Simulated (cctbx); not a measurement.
# What bonding does to the structure factors of MgBr₂

MgBr₂, trigonal, space group P3̄m1 (No. 164), a = 3.892 Å and c = 7.069 Å. Static structure factors of the conventional cell, from a PBE density from GPAW (a 450 eV cutoff and 6 × 6 × 3 k-points), are set against those of free spherical atoms at the same places. The geometry is the one relaxed with PBE. The right panel gives the relative changes of the structure factors for X-rays and for electrons, without the weakest reflections.

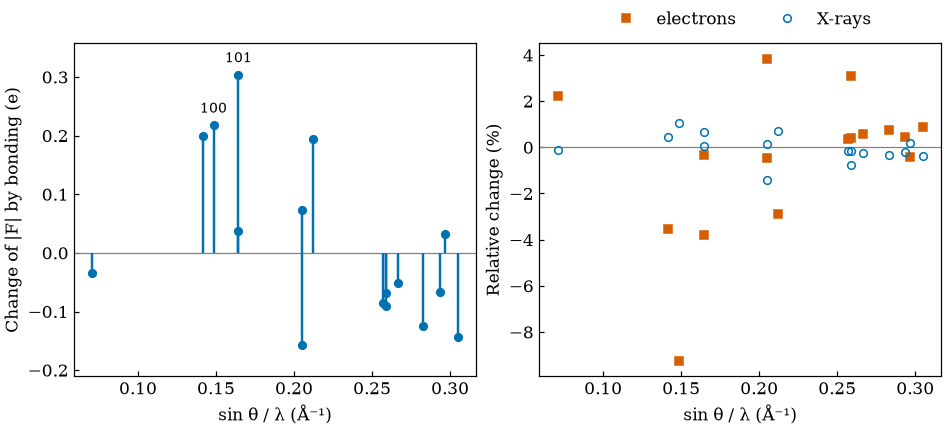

Among the reflections shown the largest change is on 101: |F| goes from 47.17 to 47.47 e, a change of +0.6 %. Electrons feel the nuclei and the electrons together, and at low angles the two nearly cancel, so the same change of density weighs more: for electrons the structure factor of 100 changes by −9.3 %, for X-rays by 1.1 %.

| reflection | d (Å) | free atoms (e) | crystal (e) | change (e) |
| --- | --- | --- | --- | --- |
| 001 | 7.069 | 26.95 | 26.92 | −0.034 |
| 002 | 3.535 | 44.60 | 44.80 | 0.200 |
| 100 | 3.370 | 20.63 | 20.85 | 0.218 |
| 101 | 3.042 | 47.17 | 47.47 | 0.304 |
| 1 0 −1 | 3.042 | 51.87 | 51.91 | 0.038 |
| 102 | 2.439 | 11.33 | 11.17 | −0.157 |
| 1 0 −2 | 2.439 | 54.96 | 55.04 | 0.073 |
| 003 | 2.357 | 27.04 | 27.23 | 0.194 |

Values given without a source come from calculations.

Measured cost of this study's runs, whether or not they are used above (MgBr2), all on 1 thread of Intel Xeon at 2.80GHz (Skylake/Cascade Lake), shared host:

| program | run | level | atoms | k-mesh | cutoff | wall time |
| --- | --- | --- | --- | --- | --- | --- |
| GPAW | SCF and density | PBE | 3 | 6×6×3 | 450 eV | 20 s |
| cctbx | structure factors | – | – | – | – | 0.43 s |

Each time is that of one step. Some steps read the files of earlier runs, which need not all be listed here.
